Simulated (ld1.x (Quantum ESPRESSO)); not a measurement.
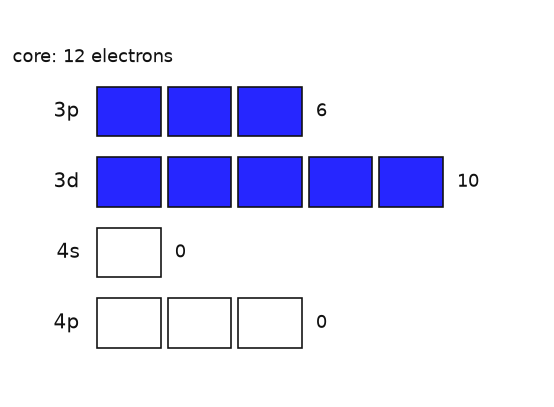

The valence shells of the reference configuration: a box for each of the 2l + 1 orbitals, shaded by the share of the shell that is filled, with the electron count at the right.

## Cu: pseudopotential generation (part 1 of 2)

- system: copper (Cu, Z = 29), core [Ne] 3s2, reference valence 3p6 3d10 4s0 4p0 (an ion of charge +1), valence charge 17.
- method: PAW potential, LDA (PZ), scalar-relativistic, made with ld1.x (Quantum ESPRESSO) 7.5

### Results in brief

- outcome: generated, but the overlap operator is not positive, so unusable; ld1.x warns of wrong node counts
- configuration tests: test run stopped at test 4 of 9 (negative rho), 3 before it not solved
- lowest eigenvalue of the overlap operator S in a Bessel basis (separate test): -0.16 (s channel); it is negative, so in a basis up to 400 Ry S is not positive definite
- range over which the phases arctan(r u′/u) at the test radius agree within 0.05 rad (a looser test near the poles than one of phase shifts): s: over the whole range computed; p: over the whole range computed; d: over the whole range computed; f: over the whole range computed
- hardware: 1 CPU thread, shared host
- wall time: 7.1 s

### Remarks

The s channel couldn't be tested for ghost states or cutoffs, since the overlap operator isn't positive definite there. ld1.x warns that it found 1 node in place of 0 for 4s. It picks states by counting nodes, so it can end on another state than the one meant. The reference test prints no difference at all for 4s, which can mean that ld1.x kept the all-electron value without solving for the state.

### Input file
```
 &input
   title='Cu', zed=29., rel=1, dft='PZ', iswitch=3,
   config='[Ar] 3d10 4s0 4p0 4f-2',
   nld=4, rlderiv=1.80, eminld=-8.0, emaxld=5.0, deld=0.04
 /
 &inputp
   pseudotype=3, lpaw=.true., tm=.true., lloc=-1, rcloc=1.45,
   nlcc=.true., new_core_ps=.true., rcore=0.70,
   which_augfun='BESSEL', rmatch_augfun=0.65,
   file_pseudopw='Cu.UPF', file_wfcaegen='ae.wfc', file_wfcncgen='nc.wfc', file_beta='beta', file_chi='chi', file_wfcusgen='us.wfc'
 /
7
4S  1  0   0.00   0.00  1.40  1.65  0.0
4S  1  0   0.00   3.05  1.40  1.65  0.0
3P  2  1   6.00   0.00  1.20  1.25  0.0
4P  3  1   0.00   0.00  1.20  1.25  0.0
3D  3  2  10.00   0.00  0.80  1.05  0.0
3D  3  2   0.00   2.15  0.80  1.05  0.0
4F  4  3  -2.00  -0.05  1.15  1.55  0.0
 &test
   configts(1)='3p6 3d10 4s0 4p0'
 /
```

### Input of the test run
```
 &input
   title='Cu', zed=29., rel=1, dft='PZ', iswitch=2,
   config='[Ar] 3d10 4s0 4p0 4f-2'
 /
 &test
   file_pseudo='Cu.UPF', nconf=10,
   configts(1)='3p6 3d10 4s0 4p0',
   configts(2)='3p6 3d10 4s1 4p0',
   configts(3)='3p6 3d9 4s0 4p0',
   configts(4)='3p6 3d8 4s0 4p0',
   configts(5)='3p5 3d10 4s1 4p0',
   configts(6)='3p6 3d9 4s1 4p0',
   configts(7)='3p6 3d9 4s1 4p1',
   configts(8)='3p6 3d10 4s0.5 4p0',
   configts(9)='3p6 3d10 4s1 4p0', lsdts(9)=1,
   configts(10)='3p6 3d9 4s0 4p0', lsdts(10)=1
 /
```

Command:
```bash
ld1.x < Cu.in > Cu.out
```

### The program's output
```
     Program LD1 v.7.5

     !!!!!!!!!!!!!!!!!!! WARNING !!!!!!!!!!!!!!!!!!!!!!!
     Message from routine ld1_readin:
     US requires at least two energies per channel 4F
     !!!!!!!!!!!!!!!!!!!!!!!!!!!!!!!!!!!!!!!!!!!!!!!!!!!
     --------------------------- All-electron run ----------------------------

     Cu
     scalar relativistic calculation

     atomic number is 29.00
     dft =PZ   lsd =0 sic =0 latt =0  beta=0.20 tr2=1.0E-14
     Exchange-correlation= PZ
                           (   1   1   0   0   0   0   0)
     mesh =1199 r(mesh) = 100.25372 a.u. xmin = -7.00 dx = 0.01250
     1 Ry =  13.60569312 eV, c = 137.03599908

     n l     nl                  e(Ry)          e(Ha)          e(eV)
     1 0     1S 1( 2.00)      -649.8806      -324.9403     -8842.0764
     2 0     2S 1( 2.00)       -78.5580       -39.2790     -1068.8357
     2 1     2P 1( 6.00)       -67.9784       -33.9892      -924.8939
     3 0     3S 1( 2.00)        -9.0283        -4.5141      -122.8362
     3 1     3P 1( 6.00)        -5.9348        -2.9674       -80.7473
     3 2     3D 1(10.00)        -1.0295        -0.5147       -14.0067
     4 0     4S 1( 0.00)        -0.8936        -0.4468       -12.1583
     4 1     4P 1( 0.00)        -0.4875        -0.2437        -6.6326

     final scf error:  2.1E-15 reached in  29 iterations

     Etot =   -3303.898252 Ry,   -1651.949126 Ha,  -44951.825730 eV

     Ekin =    3351.688052 Ry,    1675.844026 Ha,   45602.039076 eV
     Encl =   -7943.289819 Ry,   -3971.644909 Ha, -108073.963663 eV
     Eh   =    1417.166826 Ry,     708.583413 Ha,   19281.536944 eV
     Exc  =    -129.463311 Ry,     -64.731656 Ha,   -1761.438086 eV

     normalization and overlap integrals

     s(1S/1S) =  1.000000  <r> =   0.0522  <r2> =    0.0037  r(max) =   0.0341
     s(2S/2S) =  1.000000  <r> =   0.2356  <r2> =    0.0655  r(max) =   0.1960
     s(2P/2P) =  1.000000  <r> =   0.2066  <r2> =    0.0524  r(max) =   0.1585
     s(3S/3S) =  1.000000  <r> =   0.7140  <r2> =    0.5902  r(max) =   0.6112
     s(3P/3P) =  1.000000  <r> =   0.7513  <r2> =    0.6691  r(max) =   0.6189
     s(3D/3D) =  1.000000  <r> =   1.0139  <r2> =    1.4171  r(max) =   0.6036
     s(4S/4S) =  1.000000  <r> =   2.5540  <r2> =    7.5110  r(max) =   2.1069
     s(4P/4P) =  1.000000  <r> =   3.3611  <r2> =   13.1631  r(max) =   2.7393

     ------------------------ End of All-electron run ------------------------

     --------------------- Generating PAW atomic setup --------------------

      Generating local potential from pseudized AE potential:
      Matching radius rcloc =   1.4500

      Local pseudo, rcloc= 1.466 Estimated cut-off energy=    11.15 Ry

      Computing core charge for nlcc:

       r > 0.70 : true rho core
      Core charge pseudized with two Bessel functions
      Integrated core pseudo-charge :   2.74
      Wfc-us  4S rcutus= 1.661  Estimated cut-off energy=    43.34 Ry
      Wfc-us  4S rcutus= 1.661  Estimated cut-off energy=    20.30 Ry
      Wfc-us  3P rcutus= 1.262  Estimated cut-off energy=    52.92 Ry
      Wfc-us  4P rcutus= 1.262  Estimated cut-off energy=    99.30 Ry
      Wfc-us  3D rcutus= 1.059  Estimated cut-off energy=   101.91 Ry
      Wfc-us  3D rcutus= 1.059  Estimated cut-off energy=   137.33 Ry
      Wfc-us  4F rcutus= 1.541  Estimated cut-off energy=    58.44 Ry

     Required augmentation: BESSEL   radius:    0.650000
     Suggested rho cutoff for augmentation: 365.19 Ry

     Estimated PAW energy = -392.173177 Ryd

     The PAW screened D coefficients
     1.04135    -1.17154     0.00000     0.00000     0.00000     0.00000
     0.00000
    -1.17154     0.98387     0.00000     0.00000     0.00000     0.00000
     0.00000
     0.00000     0.00000    -5.73547    -1.03147     0.00000     0.00000
     0.00000
     0.00000     0.00000    -1.03147    -0.80085     0.00000     0.00000
     0.00000
     0.00000     0.00000     0.00000     0.00000    -4.26518    -2.72138
     0.00000
     0.00000     0.00000     0.00000     0.00000    -2.72138    -1.77001
     0.00000
     0.00000     0.00000     0.00000     0.00000     0.00000     0.00000
    -0.04936

     The PAW descreened D coefficients (US)
    -7.64755     2.06989     0.00000     0.00000     0.00000     0.00000
     0.00000
     2.06989     0.26520     0.00000     0.00000     0.00000     0.00000
     0.00000
     0.00000     0.00000     1.20018    -2.00564     0.00000     0.00000
     0.00000
     0.00000     0.00000    -2.00564    -1.78289     0.00000     0.00000
     0.00000
     0.00000     0.00000     0.00000     0.00000     0.48192     0.80355
     0.00000
     0.00000     0.00000     0.00000     0.00000     0.80355     0.86785
     0.00000
     0.00000     0.00000     0.00000     0.00000     0.00000     0.00000
    -0.11890

     ------------------- End of pseudopotential generation -------------------

     --------------------------- All-electron run ----------------------------

     Cu
     scalar relativistic calculation

     atomic number is 29.00
     dft = SLA  PZ   NOGX NOGC   lsd =0 sic =0 latt =0  beta=0.20 tr2=1.0E-14
     Exchange-correlation=  SLA  PZ   NOGX NOGC
                           (   1   1   0   0   0   0   0)
     mesh =1199 r(mesh) = 100.25372 a.u. xmin = -7.00 dx = 0.01250
     1 Ry =  13.60569312 eV, c = 137.03599908

     n l     nl                  e(Ry)          e(Ha)          e(eV)
     1 0     1S 1( 2.00)      -649.8806      -324.9403     -8842.0764
     2 0     2S 1( 2.00)       -78.5580       -39.2790     -1068.8357
     2 1     2P 1( 6.00)       -67.9784       -33.9892      -924.8939
     3 0     3S 1( 2.00)        -9.0283        -4.5141      -122.8362
     3 1     3P 1( 6.00)        -5.9348        -2.9674       -80.7473
     3 2     3D 1(10.00)        -1.0295        -0.5147       -14.0067
     4 0     4S 1( 0.00)        -0.8936        -0.4468       -12.1583
     4 1     4P 1( 0.00)        -0.4875        -0.2437        -6.6326

     final scf error:  2.1E-15 reached in  29 iterations

     Etot =   -3303.898252 Ry,   -1651.949126 Ha,  -44951.825730 eV

     Ekin =    3351.688052 Ry,    1675.844026 Ha,   45602.039076 eV
     Encl =   -7943.289819 Ry,   -3971.644909 Ha, -108073.963663 eV
     Eh   =    1417.166826 Ry,     708.583413 Ha,   19281.536944 eV
     Exc  =    -129.463311 Ry,     -64.731656 Ha,   -1761.438086 eV

     normalization and overlap integrals

     s(1S/1S) =  1.000000  <r> =   0.0522  <r2> =    0.0037  r(max) =   0.0341
     s(2S/2S) =  1.000000  <r> =   0.2356  <r2> =    0.0655  r(max) =   0.1960
     s(2P/2P) =  1.000000  <r> =   0.2066  <r2> =    0.0524  r(max) =   0.1585
     s(3S/3S) =  1.000000  <r> =   0.7140  <r2> =    0.5902  r(max) =   0.6112
     s(3P/3P) =  1.000000  <r> =   0.7513  <r2> =    0.6691  r(max) =   0.6189
     s(3D/3D) =  1.000000  <r> =   1.0139  <r2> =    1.4171  r(max) =   0.6036
     s(4S/4S) =  1.000000  <r> =   2.5540  <r2> =    7.5110  r(max) =   2.1069
     s(4P/4P) =  1.000000  <r> =   3.3611  <r2> =   13.1631  r(max) =   2.7393

     ------------------------ End of All-electron run ------------------------

     Computing logarithmic derivative in   1.80214

       Warning: n=1, l=0 expected 0 nodes, found 1
       Setting wfc to zero for this iteration
       (This warning will only be printed once per wavefunction)

       Zero norm: self consistency problem; state:  3 (l=  0, j=0.0)
     Computing logarithmic derivative in   1.80214
     Computing the partial wave expansion
     R is outside the sphere for l=    0 j= 0.00
     R is outside the sphere for l=    0 j= 0.00
     R is outside the sphere for l=    1 j= 0.00
     R is outside the sphere for l=    1 j= 0.00
     R is outside the sphere for l=    2 j= 0.00
     R is outside the sphere for l=    2 j= 0.00
     R is outside the sphere for l=    3 j= 0.00

     ---------------------- Testing the pseudopotential ----------------------

     Cu
     scalar relativistic calculation

     atomic number is 29.00   valence charge is 17.00
     dft = SLA  PZ   NOGX NOGC   lsd =0 sic =0 latt =0  beta=0.20 tr2=1.0E-14
     mesh =1199 r(mesh) = 100.25372 xmin = -7.00 dx = 0.01250

     n l     nl             e AE (Ry)        e PS (Ry)    De AE-PS (Ry)
     2 1     3P   1( 6.00)       -5.93481       -5.93482        0.00001
     3 2     3D   1(10.00)       -1.02947       -1.02948        0.00001
     1 0     4S   1( 0.00)       -0.89362       -0.89362        0.00000
     3 1     4P   1( 0.00)       -0.48749       -0.48748       -0.00000

     eps = 3.5E-17  iter =  6

     Etot =   -3303.898252 Ry,   -1651.949126 Ha,  -44951.825730 eV
     Etotps =  -392.173191 Ry,    -196.086596 Ha,   -5335.788089 eV

     Ekin =     369.752510 Ry,     184.876255 Ha,    5030.739187 eV
     Encl =    -896.182658 Ry,    -448.091329 Ha,  -12193.186230 eV
     Ehrt =     263.720259 Ry,     131.860129 Ha,    3588.096912 eV
     Ecxc =    -129.463302 Ry,     -64.731651 Ha,   -1761.437958 eV
     (Ecc =      -4.156976 Ry,      -2.078488 Ha,     -56.558545 eV)

     ---------------------- End of pseudopotential test ----------------------
```

### Output of the test run (extracts)
```
     ---------------------- Testing the pseudopotential ----------------------

     Cu
     scalar relativistic calculation

     atomic number is 29.00   valence charge is 17.00
     dft =SLA  PZ   NOGX NOGC   lsd =0 sic =0 latt =0  beta=0.20 tr2=1.0E-14
     mesh =1199 r(mesh) = 100.25372 xmin = -7.00 dx = 0.01250

     n l     nl             e AE (Ry)        e PS (Ry)    De AE-PS (Ry)
     2 1     3P   1( 6.00)       -5.93481       -5.93482        0.00001
     3 2     3D   1(10.00)       -1.02947       -1.02948        0.00001
     1 0     4S   1( 0.00)       -0.89362       -0.89362        0.00000
     3 1     4P   1( 0.00)       -0.48749       -0.48748       -0.00000

     eps = 3.5E-17  iter =  6

     Etot =   -3303.898252 Ry,   -1651.949126 Ha,  -44951.825730 eV
     Etotps =  -392.173191 Ry,    -196.086596 Ha,   -5335.788089 eV

     Ekin =     369.752510 Ry,     184.876255 Ha,    5030.739187 eV
     Encl =    -896.182658 Ry,    -448.091329 Ha,  -12193.186230 eV
     Ehrt =     263.720259 Ry,     131.860129 Ha,    3588.096912 eV
     Ecxc =    -129.463302 Ry,     -64.731651 Ha,   -1761.437958 eV
     (Ecc =      -4.156976 Ry,      -2.078488 Ha,     -56.558545 eV)

     ---------------------- End of pseudopotential test ----------------------

     ---------------------- Testing the pseudopotential ----------------------

     Cu
     scalar relativistic calculation

     atomic number is 29.00   valence charge is 17.00
     dft =SLA  PZ   NOGX NOGC   lsd =0 sic =0 latt =0  beta=0.20 tr2=1.0E-14
     mesh =1199 r(mesh) = 100.25372 xmin = -7.00 dx = 0.01250

     n l     nl             e AE (Ry)        e PS (Ry)    De AE-PS (Ry)
     2 1     3P   1( 6.00)       -5.29424       -0.71695       -4.57730  !
     3 2     3D   1(10.00)       -0.39133       -0.00000       -0.39133  !
     1 0     4S   1( 1.00)       -0.35756       -0.10727       -0.25029  !
     3 1     4P   1( 0.00)       -0.05769       -0.05769        0.00000

     eps = 8.1E-15  iter = 95

     Etot =   -3304.518170 Ry,   -1652.259085 Ha,  -44960.260135 eV
     Etotps =   -93.988925 Ry,     -46.994463 Ha,   -1278.784475 eV
     dEtot_ae =      -0.619917 Ry
     dEtot_ps =     298.184266 Ry,   Delta E=    -298.804183 Ry

     Ekin =      -4.408961 Ry,      -2.204481 Ha,     -59.986976 eV
     Encl =       0.000000 Ry,       0.000000 Ha,       0.000000 eV
     Ehrt =       0.000000 Ry,       0.000000 Ha,       0.000000 eV
     Ecxc =     -89.579964 Ry,     -44.789982 Ha,   -1218.797498 eV
     (Ecc =      -4.156976 Ry,      -2.078488 Ha,     -56.558545 eV)

     ---------------------- End of pseudopotential test ----------------------

     ---------------------- Testing the pseudopotential ----------------------

     Cu
     scalar relativistic calculation

     atomic number is 29.00   valence charge is 17.00
     dft =SLA  PZ   NOGX NOGC   lsd =0 sic =0 latt =0  beta=0.20 tr2=1.0E-14
     mesh =1199 r(mesh) = 100.25372 xmin = -7.00 dx = 0.01250

     n l     nl             e AE (Ry)        e PS (Ry)    De AE-PS (Ry)
     2 1     3P   1( 6.00)       -7.17126       -5.96063       -1.21062  !
     3 2     3D   1( 9.00)       -2.20362       -0.20047       -2.00315  !
     1 0     4S   1( 0.00)       -1.65738       -1.65738        0.00000
     3 1     4P   1( 0.00)       -1.13097       -1.13097        0.00000

     eps = 5.4E-15  iter = 26

     Etot =   -3302.304289 Ry,   -1651.152145 Ha,  -44930.138757 eV
     Etotps =  -127.148011 Ry,     -63.574005 Ha,   -1729.936814 eV
     dEtot_ae =       1.593963 Ry
     dEtot_ps =     265.025180 Ry,   Delta E=    -263.431217 Ry

     Ekin =     -37.568047 Ry,     -18.784023 Ha,    -511.139316 eV
     Encl =       0.000000 Ry,       0.000000 Ha,       0.000000 eV
     Ehrt =       0.000000 Ry,       0.000000 Ha,       0.000000 eV
     Ecxc =     -89.579964 Ry,     -44.789982 Ha,   -1218.797498 eV
     (Ecc =      -4.156976 Ry,      -2.078488 Ha,     -56.558545 eV)

     ---------------------- End of pseudopotential test ----------------------
```

(Continued in part 2.)
